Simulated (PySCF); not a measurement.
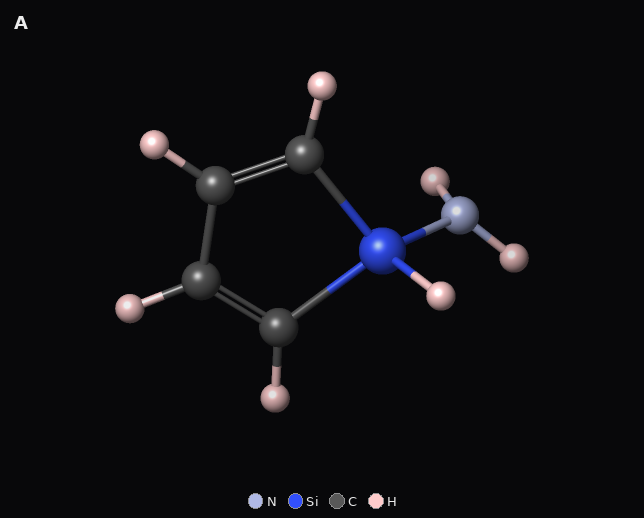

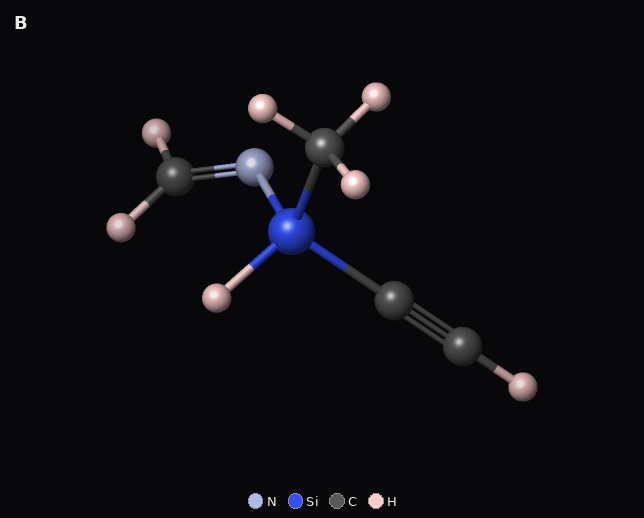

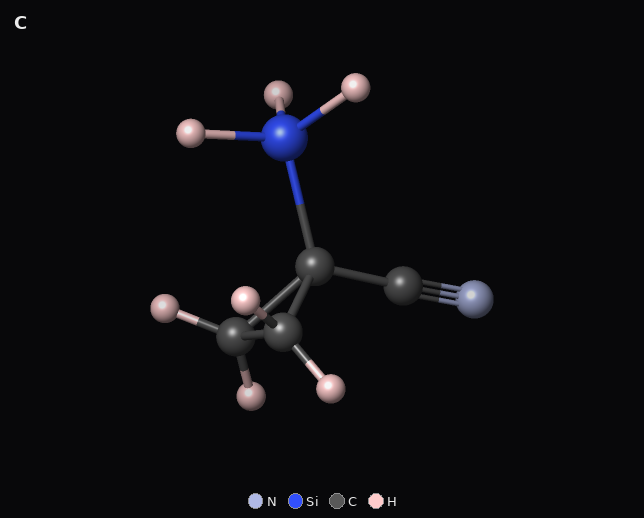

3 stationary structures of one formula. Geometries: PBE0-D3(BJ)/def2-SVP. Electronic energies: PBE0-D3(BJ)/def2-SVP (PySCF 2.14.0), without zero-point energy. No frequency run is at hand to confirm each as a minimum. Each is one conformer, not always the lowest.

> Are they conformers, stereoisomers or constitutional isomers?

They are constitutional isomers of C4H7NSi: A `N[SiH]1C=CC=C1`, B `C#C[Si@@H](C)N=C`, C `N#CC1([SiH3])CC1`.

> Which is lowest in energy, and by how much?

A is lowest; C lies 1.146 eV above it, B lies 1.646 eV above it.

Time and hardware: 3 timed runs behind this (PBE0-D3(BJ)/def2-SVP geometry optimisation; inputs of 13 atoms) took 20 to 48 s of wall time each, on one thread of Arm Neoverse V1 or Arm Neoverse V2. The hosts were shared with other jobs, which can slow a run.
